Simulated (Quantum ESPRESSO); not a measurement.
# W(100), stepped through the number of layers, part 2 of 7

Aim: how the results for W(100) change with the number of layers.

Quantum ESPRESSO 7.5; plane-wave DFT, PBE, GBRV ultrasoft pseudopotentials.

So far. Step 2 (Variable-cell relaxation of the reference):  The last row is no step: it is a fresh SCF in the final cell with a new plane-wave basis, -1 meV from the row before. The relaxed cell has a = 3.182 Å (conventional setting).

## (3) Ground state of the reference

A bulk run at that cell gives the reference energy and levels.

The input, ref.bulk.in:

```
&control
  prefix = 'ref.bulk'
  outdir = './out'
  pseudo_dir = './pseudo'
  calculation = 'scf'
  tprnfor = .true.
/
&system
  ibrav = 0
  nat = 1
  ntyp = 1
  ecutwfc = 40
  ecutrho = 200
  occupations = 'smearing'
  smearing = 'mv'
  degauss = 0.02
/
&electrons
  conv_thr = 1e-09
  mixing_beta = 0.4
  electron_maxstep = 120
/
ATOMIC_SPECIES
  W   183.8400  w_pbe_v1.2.uspp.F.UPF
CELL_PARAMETERS angstrom
  -1.59107448800000 1.59107448800000 1.59107448800000
  1.59107448800000 -1.59107448800000 1.59107448800000
  1.59107448800000 1.59107448800000 -1.59107448800000
ATOMIC_POSITIONS crystal
  W   0.000000000000 0.000000000000 0.000000000000
K_POINTS automatic
  18 18 18 0 0 0
```

Command:

```
$ OMP_NUM_THREADS=1 mpirun -n 4 pw.x -nk 4 -in ref.bulk.in > ref.bulk.out
```

The log of the run:

```text
[banner, memory and clock lines left out]
Program PWSCF v.7.5 starts
[citation notice left out]

[...]
Message from routine setup:
[...]
bravais-lattice index     =            0
     lattice parameter (alat)  =       5.2077  a.u.
     unit-cell volume          =     108.7247 (a.u.)^3
     number of atoms/cell      =            1
     number of atomic types    =            1
     number of electrons       =        14.00
     number of Kohn-Sham states=           11
     kinetic-energy cutoff     =      40.0000  Ry
     charge density cutoff     =     200.0000  Ry
     scf convergence threshold =      1.0E-09
     mixing beta               =       0.4000
     number of iterations used =            8  plain     mixing
     Exchange-correlation= SLA  PW   PBE  PBE
                           (   1   4   3   4   0   0   0)

[...]
PseudoPot. # 1 for W  read from file:
     ./pseudo/w_pbe_v1.2.uspp.F.UPF
     Pseudo is Ultrasoft + core correction, Zval = 14.0
     Generated by new atomic code, or converted to UPF format
     Using radial grid of  923 points,  8 beta functions with:
                l(1) =   0
                l(2) =   0
                l(3) =   0
                l(4) =   1
                l(5) =   1
                l(6) =   2
                l(7) =   2
                l(8) =   3
     Q(r) pseudized with  6 coefficients,  rinner =    1.350   1.350   1.350
                                                       1.350   1.350   1.350
                                                       1.350

     atomic species   valence    mass     pseudopotential
     W                14.00   183.84000     W ( 1.00)

     48 Sym. Ops., with inversion, found

[...]
number of k points=   195  Marzari-Vanderbilt smearing, width (Ry)=  0.0200

     Number of k-points >= 100: set verbosity='high' to print them.

     Dense  grid:     5233 G-vectors     FFT dimensions: (  24,  24,  24)

     Smooth grid:     3781 G-vectors     FFT dimensions: (  24,  24,  24)

     Initial potential from superposition of free atoms

     starting charge      13.8997, renormalised to      14.0000

     negative rho (up, down):  6.154E-02 0.000E+00
     Starting wfcs are   13 randomized atomic wfcs

     per-process dynamical memory:    15.9 Mb

     Self-consistent Calculation

     iteration #  1     ecut=    40.00 Ry     beta= 0.40
     Davidson diagonalization with overlap
     ethr =  1.00E-02,  avg # of iterations =  2.8

     Threshold (ethr) on eigenvalues was too large:
     Diagonalizing with lowered threshold

     Davidson diagonalization with overlap
     ethr =  3.90E-04,  avg # of iterations =  1.3

     negative rho (up, down):  6.216E-02 0.000E+00

     total energy              =    -159.13524225 Ry
     estimated scf accuracy    <       0.05764947 Ry

     iteration #  2     ecut=    40.00 Ry     beta= 0.40
[...]
negative rho (up, down):  6.335E-02 0.000E+00

[...]
total energy              =    -159.13573717 Ry
     estimated scf accuracy    <       0.00846809 Ry

     iteration #  3     ecut=    40.00 Ry     beta= 0.40
[...]
negative rho (up, down):  6.436E-02 0.000E+00

[...]
total energy              =    -159.13711241 Ry
     estimated scf accuracy    <       0.00040757 Ry

     iteration #  4     ecut=    40.00 Ry     beta= 0.40
[...]
negative rho (up, down):  6.429E-02 0.000E+00

[...]
total energy              =    -159.13713526 Ry
     estimated scf accuracy    <       0.00002154 Ry

     iteration #  5     ecut=    40.00 Ry     beta= 0.40
[...]
negative rho (up, down):  6.422E-02 0.000E+00

[...]
total energy              =    -159.13714010 Ry
     estimated scf accuracy    <       0.00000020 Ry

     iteration #  6     ecut=    40.00 Ry     beta= 0.40
[...]
negative rho (up, down):  6.412E-02 0.000E+00

[...]
total energy              =    -159.13714027 Ry
     estimated scf accuracy    <       0.00000005 Ry

     iteration #  7     ecut=    40.00 Ry     beta= 0.40
[...]
negative rho (up, down):  6.413E-02 0.000E+00

[...]
total energy              =    -159.13714027 Ry
     estimated scf accuracy    <       0.00000003 Ry

     iteration #  8     ecut=    40.00 Ry     beta= 0.40
[...]
negative rho (up, down):  6.413E-02 0.000E+00

[...]
End of self-consistent calculation

     Number of k-points >= 100: set verbosity='high' to print the bands.

     the Fermi energy is    22.2827 ev

!    total energy              =    -159.13714027 Ry
     estimated scf accuracy    <          3.6E-10 Ry
     smearing contrib. (-TS)   =      -0.00035563 Ry
     internal energy E=F+TS    =    -159.13678464 Ry

     The total energy is F=E-TS. E is the sum of the following terms:
     one-electron contribution =     -15.14428148 Ry
     hartree contribution      =      15.86614569 Ry
     xc contribution           =     -41.24173720 Ry
     ewald contribution        =    -118.61691165 Ry

     convergence has been achieved in   8 iterations

     negative rho (up, down):  6.413E-02 0.000E+00

     Forces acting on atoms (cartesian axes, Ry/au):

     atom    1 type  1   force =     0.00000000    0.00000000    0.00000000

     Total force =     0.000000     Total SCF correction =     0.000000

[...]
```

Run time: 8.4 s. Hardware: 4 MPI ranks of Arm Neoverse N1, shared host; peak memory 0.23 GiB; 33 s of CPU time.

This step gave:

* free energy: -2165.1711 eV

## (4) Relaxing the ions, 4 layers

What the set-up leaves free in this member is relaxed.

System of this step: W(100), 4 layers. The cell holds 4 atoms: 4 W. Cell: a = 3.182 Å, b = 3.182 Å, c = 20.885 Å, α = 90.0°, β = 90.0°, γ = 90.0°. It derives from W. Vacuum lies along c.

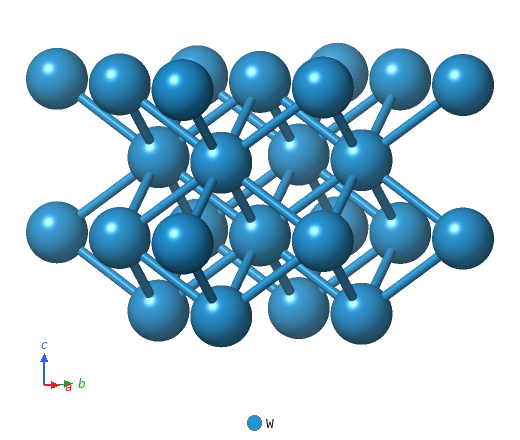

The cell of this step (tungsten blue). 2×2×1 cells are drawn. Some periodic images of atoms are drawn too.

The input, m0.relax.in:

```
&control
  prefix = 'm0.relax'
  outdir = './out'
  pseudo_dir = './pseudo'
  nstep = 40
  forc_conv_thr = 0.001
  calculation = 'relax'
/
&system
  ibrav = 0
  nat = 4
  ntyp = 1
  ecutwfc = 40
  ecutrho = 200
  occupations = 'smearing'
  smearing = 'mv'
  degauss = 0.02
/
&electrons
  conv_thr = 1e-08
  mixing_beta = 0.4
  electron_maxstep = 120
  mixing_mode = 'local-TF'
/
&ions
/
ATOMIC_SPECIES
  W   183.8400  w_pbe_v1.2.uspp.F.UPF
CELL_PARAMETERS angstrom
  3.18214897600000 0.00000000000000 0.00000000000000
  0.00000000000000 3.18214897600000 0.00000000000000
  0.00000000000000 0.00000000000000 20.88537017792405
ATOMIC_POSITIONS crystal
  W   0.500000000000 0.500000000000 0.385728061716
  W   0.000000000000 0.000000000000 0.461909353905
  W   0.500000000000 0.500000000000 0.538090646095
  W   0.000000000000 0.000000000000 0.614271938284
K_POINTS automatic
  10 10 1 0 0 0
```

Command:

```
$ OMP_NUM_THREADS=1 mpirun -n 4 pw.x -nk 4 -in m0.relax.in > m0.relax.out
```

The log of the run:

```text
[banner, memory and clock lines left out]
Program PWSCF v.7.5 starts

          URL

     Message from routine setup:
     using ibrav=0 with symmetry is DISCOURAGED, use correct ibrav instead

     G-vector sticks info

     bravais-lattice index     =            0
     lattice parameter (alat)  =       6.0134  a.u.
     unit-cell volume          =    1427.1834 (a.u.)^3
     number of atoms/cell      =            4
     number of atomic types    =            1
     number of electrons       =        56.00
     number of Kohn-Sham states=           34
     kinetic-energy cutoff     =      40.0000  Ry
     charge density cutoff     =     200.0000  Ry
     scf convergence threshold =      1.0E-08
     mixing beta               =       0.4000
     number of iterations used =            8  local-TF  mixing
     energy convergence thresh.=      1.0E-04
     force convergence thresh. =      1.0E-03
     Exchange-correlation= SLA  PW   PBE  PBE
                           (   1   4   3   4   0   0   0)
     nstep                     =           40

     celldm(1)=   6.013390  celldm(2)=   0.000000  celldm(3)=   0.000000
     celldm(4)=   0.000000  celldm(5)=   0.000000  celldm(6)=   0.000000

     crystal axes: (cart. coord. in units of alat)
               a(1) = (   1.000000   0.000000   0.000000 )
               a(2) = (   0.000000   1.000000   0.000000 )
               a(3) = (   0.000000   0.000000   6.563291 )

     reciprocal axes: (cart. coord. in units 2 pi/alat)
               b(1) = (  1.000000  0.000000  0.000000 )
               b(2) = (  0.000000  1.000000  0.000000 )
               b(3) = (  0.000000  0.000000  0.152363 )

     PseudoPot. # 1 for W  read from file:
     ./pseudo/w_pbe_v1.2.uspp.F.UPF
     Pseudo is Ultrasoft + core correction, Zval = 14.0
     Generated by new atomic code, or converted to UPF format
     Using radial grid of  923 points,  8 beta functions with:
                l(1) =   0
                l(2) =   0
                l(3) =   0
                l(4) =   1
                l(5) =   1
                l(6) =   2
                l(7) =   2
                l(8) =   3
     Q(r) pseudized with  6 coefficients,  rinner =    1.350   1.350   1.350
                                                       1.350   1.350   1.350
                                                       1.350

     atomic species   valence    mass     pseudopotential
     W                14.00   183.84000     W ( 1.00)

     16 Sym. Ops., with inversion, found ( 8 have fractional translation)

   Cartesian axes

     site n.     atom                  positions (alat units)
         1        W      tau(   1) = (   0.5000000   0.5000000   2.5316456  )
         2        W      tau(   2) = (   0.0000000   0.0000000   3.0316456  )
         3        W      tau(   3) = (   0.5000000   0.5000000   3.5316456  )
         4        W      tau(   4) = (   0.0000000   0.0000000   4.0316456  )

     number of k points=    21  Marzari-Vanderbilt smearing, width (Ry)=  0.0200
                       cart. coord. in units 2pi/alat
        k(    1) = (   0.0000000   0.0000000   0.0000000), wk =   0.0200000
        k(    2) = (   0.0000000   0.1000000   0.0000000), wk =   0.0800000
        k(    3) = (   0.0000000   0.2000000   0.0000000), wk =   0.0800000
        k(    4) = (   0.0000000   0.3000000   0.0000000), wk =   0.0800000
        k(    5) = (   0.0000000   0.4000000   0.0000000), wk =   0.0800000
        k(    6) = (   0.0000000  -0.5000000   0.0000000), wk =   0.0400000
        k(    7) = (   0.1000000   0.1000000   0.0000000), wk =   0.0800000
        k(    8) = (   0.1000000   0.2000000   0.0000000), wk =   0.1600000
        k(    9) = (   0.1000000   0.3000000   0.0000000), wk =   0.1600000
        k(   10) = (   0.1000000   0.4000000   0.0000000), wk =   0.1600000
        k(   11) = (   0.1000000  -0.5000000   0.0000000), wk =   0.0800000
        k(   12) = (   0.2000000   0.2000000   0.0000000), wk =   0.0800000
        k(   13) = (   0.2000000   0.3000000   0.0000000), wk =   0.1600000
        k(   14) = (   0.2000000   0.4000000   0.0000000), wk =   0.1600000
        k(   15) = (   0.2000000  -0.5000000   0.0000000), wk =   0.0800000
        k(   16) = (   0.3000000   0.3000000   0.0000000), wk =   0.0800000
        k(   17) = (   0.3000000   0.4000000   0.0000000), wk =   0.1600000
        k(   18) = (   0.3000000  -0.5000000   0.0000000), wk =   0.0800000
        k(   19) = (   0.4000000   0.4000000   0.0000000), wk =   0.0800000
        k(   20) = (   0.4000000  -0.5000000   0.0000000), wk =   0.0800000
        k(   21) = (  -0.5000000  -0.5000000   0.0000000), wk =   0.0200000

     Dense  grid:    68193 G-vectors     FFT dimensions: (  30,  30, 180)

     Smooth grid:    48679 G-vectors     FFT dimensions: (  30,  30, 160)

     Initial potential from superposition of free atoms

     starting charge      55.5986, renormalised to      56.0000

     negative rho (up, down):  2.595E-01 0.000E+00
     Starting wfcs are   52 randomized atomic wfcs

     per-process dynamical memory:    67.1 Mb

     Self-consistent Calculation

     iteration #  1     ecut=    40.00 Ry     beta= 0.40
     Davidson diagonalization with overlap
     ethr =  1.00E-02,  avg # of iterations =  2.0

     negative rho (up, down):  2.587E-01 0.000E+00

     total energy              =    -636.21948852 Ry
     estimated scf accuracy    <       1.69856155 Ry

     iteration #  2     ecut=    40.00 Ry     beta= 0.40
     Davidson diagonalization with overlap
     ethr =  3.03E-03,  avg # of iterations =  1.0

     negative rho (up, down):  2.605E-01 0.000E+00

     total energy              =    -636.06399157 Ry
     estimated scf accuracy    <       0.77263388 Ry

     iteration #  3     ecut=    40.00 Ry     beta= 0.40
     Davidson diagonalization with overlap
     ethr =  1.38E-03,  avg # of iterations =  2.4

     negative rho (up, down):  2.647E-01 0.000E+00

     total energy              =    -636.12370492 Ry
     estimated scf accuracy    <       0.11720889 Ry

     iteration #  4     ecut=    40.00 Ry     beta= 0.40
     Davidson diagonalization with overlap
     ethr =  2.09E-04,  avg # of iterations =  2.5

     negative rho (up, down):  2.663E-01 0.000E+00

     total energy              =    -636.14651220 Ry
     estimated scf accuracy    <       0.32595096 Ry

     iteration #  5     ecut=    40.00 Ry     beta= 0.40
     Davidson diagonalization with overlap
     ethr =  2.09E-04,  avg # of iterations =  1.0

     negative rho (up, down):  2.644E-01 0.000E+00

     total energy              =    -636.14852928 Ry
[...]
-69.8405 -69.8261 -69.7600 -69.7582 -34.6742 -34.6062 -34.5708 -34.4902
   -34.2242 -34.0819 -34.0076 -33.9079 -33.6321 -33.5826 -33.5798 -33.5100
    -1.0520  -0.2873   0.3691   0.5920   0.9826   1.3027   1.7315   1.7424
     1.9558   2.5111   3.2926   4.1992   4.3651   4.8915   5.6110   5.6460
     6.3540   6.7880

          k = 0.3000-0.5000 0.0000 (  6136 PWs)   bands (ev):

   -69.8282 -69.8282 -69.7627 -69.7627 -34.6675 -34.6675 -34.5456 -34.5456
   -34.0799 -34.0799 -34.0282 -34.0282 -33.6011 -33.6011 -33.5438 -33.5438
    -0.6748  -0.6748   0.4060   0.4060   1.0689   1.0689   1.8209   1.8209
     2.5464   2.5464   3.8404   3.8404   4.9599   4.9599   5.7797   5.7797
     6.4996   6.4996

          k = 0.4000 0.4000 0.0000 (  6134 PWs)   bands (ev):

   -69.8321 -69.8241 -69.7608 -69.7595 -34.7203 -34.6800 -34.5606 -34.4943
   -34.2103 -34.0878 -34.0192 -33.9571 -33.6626 -33.6094 -33.5389 -33.4977
    -0.9783  -0.6251   0.5527   1.0031   1.0977   1.5728   1.6374   1.9383
     2.0586   2.2999   4.0268   4.7538   4.9420   5.3161   5.7746   5.8643
     6.6874   6.7655

          k = 0.4000-0.5000 0.0000 (  6148 PWs)   bands (ev):

   -69.8260 -69.8260 -69.7606 -69.7606 -34.7271 -34.7271 -34.5306 -34.5306
   -34.1295 -34.1295 -34.0080 -34.0080 -33.6472 -33.6472 -33.5096 -33.5096
    -0.8669  -0.8669   0.7302   0.7302   1.3662   1.3662   1.7466   1.7466
     2.4209   2.4209   4.6984   4.6984   5.6555   5.6555   5.9124   5.9124
     6.6986   6.6986

          k =-0.5000-0.5000 0.0000 (  6136 PWs)   bands (ev):

   -69.8252 -69.8252 -69.7598 -69.7598 -34.7541 -34.7541 -34.5223 -34.5223
   -34.1418 -34.1418 -33.9967 -33.9967 -33.6697 -33.6697 -33.4993 -33.4993
    -0.9523  -0.9523   0.9092   0.9092   1.2108   1.2108   1.7267   1.7267
     2.5771   2.5771   5.3242   5.3242   5.8527   5.8527   6.4681   6.4681
     6.7049   6.7049

     the Fermi energy is     3.9203 ev

!    total energy              =    -636.17874627 Ry
     estimated scf accuracy    <          6.6E-12 Ry
     smearing contrib. (-TS)   =       0.00056976 Ry
     internal energy E=F+TS    =    -636.17931603 Ry

     The total energy is F=E-TS. E is the sum of the following terms:
     one-electron contribution =   -3681.59843350 Ry
     hartree contribution      =    1837.06319768 Ry
     xc contribution           =    -164.68746542 Ry
     ewald contribution        =    1373.04338521 Ry

     convergence has been achieved in  13 iterations

     negative rho (up, down):  2.657E-01 0.000E+00

     Forces acting on atoms (cartesian axes, Ry/au):

     atom    1 type  1   force =     0.00000000    0.00000000    0.00276348
     atom    2 type  1   force =     0.00000000    0.00000000    0.00450420
     atom    3 type  1   force =     0.00000000    0.00000000   -0.00450420
     atom    4 type  1   force =     0.00000000    0.00000000   -0.00276348

     Total force =     0.007473     Total SCF correction =     0.000010
     Energy error            =      3.9E-04 Ry
     Gradient error          =      4.5E-03 Ry/Bohr

     number of scf cycles    =   7
     number of bfgs steps    =   6

     energy             old  =    -636.1783605805 Ry
     energy             new  =    -636.1787462728 Ry

     CASE: energy            _new < energy            _old

     new trust radius        =       0.0208148002 bohr
     new conv_thr            =       0.0000000004 Ry

ATOMIC_POSITIONS (crystal)
W                0.5000000000        0.5000000000        0.3933978522
W                0.0000000000        0.0000000000        0.4582086679
W                0.5000000000        0.5000000000        0.5417913321
W                0.0000000000        0.0000000000        0.6066021478

     XML data file
     NEW-OLD atomic charge density approx. for the potential

     negative rho (up, down):  2.633E-01 0.000E+00

     per-process dynamical memory:    76.3 Mb

     Self-consistent Calculation

     iteration #  1     ecut=    40.00 Ry     beta= 0.40
     Davidson diagonalization with overlap
     ethr =  1.00E-06,  avg # of iterations =  6.2

     negative rho (up, down):  2.634E-01 0.000E+00

     total energy              =    -636.17884146 Ry
     estimated scf accuracy    <       0.00244548 Ry

     iteration #  2     ecut=    40.00 Ry     beta= 0.40
     Davidson diagonalization with overlap
     ethr =  4.37E-06,  avg # of iterations =  1.0

     negative rho (up, down):  2.634E-01 0.000E+00

     total energy              =    -636.17881808 Ry
     estimated scf accuracy    <       0.00054434 Ry

     iteration #  3     ecut=    40.00 Ry     beta= 0.40
     Davidson diagonalization with overlap
     ethr =  9.72E-07,  avg # of iterations =  3.1

     negative rho (up, down):  2.634E-01 0.000E+00

     total energy              =    -636.17887619 Ry
     estimated scf accuracy    <       0.00005899 Ry

     iteration #  4     ecut=    40.00 Ry     beta= 0.40
     Davidson diagonalization with overlap
     ethr =  1.05E-07,  avg # of iterations =  2.1

     negative rho (up, down):  2.634E-01 0.000E+00

     total energy              =    -636.17887695 Ry
     estimated scf accuracy    <       0.00001184 Ry

     iteration #  5     ecut=    40.00 Ry     beta= 0.40
     Davidson diagonalization with overlap
     ethr =  2.11E-08,  avg # of iterations =  3.8

     negative rho (up, down):  2.634E-01 0.000E+00

     total energy              =    -636.17887942 Ry
     estimated scf accuracy    <       0.00000714 Ry

     iteration #  6     ecut=    40.00 Ry     beta= 0.40
     Davidson diagonalization with overlap
     ethr =  1.27E-08,  avg # of iterations =  2.5

     negative rho (up, down):  2.634E-01 0.000E+00

     total energy              =    -636.17888028 Ry
     estimated scf accuracy    <       0.00000040 Ry

     iteration #  7     ecut=    40.00 Ry     beta= 0.40
     Davidson diagonalization with overlap
     ethr =  7.11E-10,  avg # of iterations =  4.9

     negative rho (up, down):  2.635E-01 0.000E+00

     total energy              =    -636.17888017 Ry
     estimated scf accuracy    <       0.00000315 Ry

     iteration #  8     ecut=    40.00 Ry     beta= 0.40
     Davidson diagonalization with overlap
     ethr =  7.11E-10,  avg # of iterations =  2.8

     negative rho (up, down):  2.635E-01 0.000E+00

     total energy              =    -636.17888011 Ry
     estimated scf accuracy    <       0.00000048 Ry

     iteration #  9     ecut=    40.00 Ry     beta= 0.40
     Davidson diagonalization with overlap
     ethr =  7.11E-10,  avg # of iterations =  4.3

     negative rho (up, down):  2.635E-01 0.000E+00

     total energy              =    -636.17888016 Ry
     estimated scf accuracy    <       0.00000068 Ry

     iteration # 10     ecut=    40.00 Ry     beta= 0.40
     Davidson diagonalization with overlap
     ethr =  7.11E-10,  avg # of iterations =  2.2

     negative rho (up, down):  2.635E-01 0.000E+00

     total energy              =    -636.17888021 Ry
     estimated scf accuracy    <          4.8E-09 Ry

     iteration # 11     ecut=    40.00 Ry     beta= 0.40
     Davidson diagonalization with overlap
     ethr =  8.52E-12,  avg # of iterations =  4.8

     negative rho (up, down):  2.635E-01 0.000E+00

     total energy              =    -636.17888022 Ry
     estimated scf accuracy    <       0.00000001 Ry

     iteration # 12     ecut=    40.00 Ry     beta= 0.40
     Davidson diagonalization with overlap
     ethr =  8.52E-12,  avg # of iterations =  2.8

     negative rho (up, down):  2.635E-01 0.000E+00

     End of self-consistent calculation

          k = 0.0000 0.0000 0.0000 (  6055 PWs)   bands (ev):

   -69.9346 -69.8815 -69.7093 -69.6897 -34.3958 -34.3958 -34.3634 -34.3296
   -34.2142 -34.2142 -34.0263 -33.6792 -33.5911 -33.5911 -33.4801 -33.4801
    -4.4193  -2.0946  -1.2671  -0.5744  -0.0010   0.2282   3.0661   3.2100
     3.2100   3.6224   3.7890   3.7986   3.7986   3.8437   4.0461   4.9716
     4.9716   5.8849

          k = 0.0000 0.1000 0.0000 (  6070 PWs)   bands (ev):

   -69.9284 -69.8771 -69.7123 -69.6945 -34.4612 -34.3943 -34.3735 -34.29
```

Run time: 12 min. Hardware: 4 MPI ranks; peak memory 0.81 GiB.

(Part 2 of 7 ends here.)

[Logs are printed without paths, hosts, clocks, repeated set-up lines and the standing remarks that a program may print on its own settings, such as how far it seeks lower states.]

[Hosts, paths, dates, database ids (printed as entryN), source tags and the programs' standing remarks are cut or masked in the printed files.]

[Maps of the electrostatic potential energy from the unnamed code leave out the sawtooth potential of an applied field or a dipole correction, so their vacuum need not be flat; planar profiles and work functions include it.]
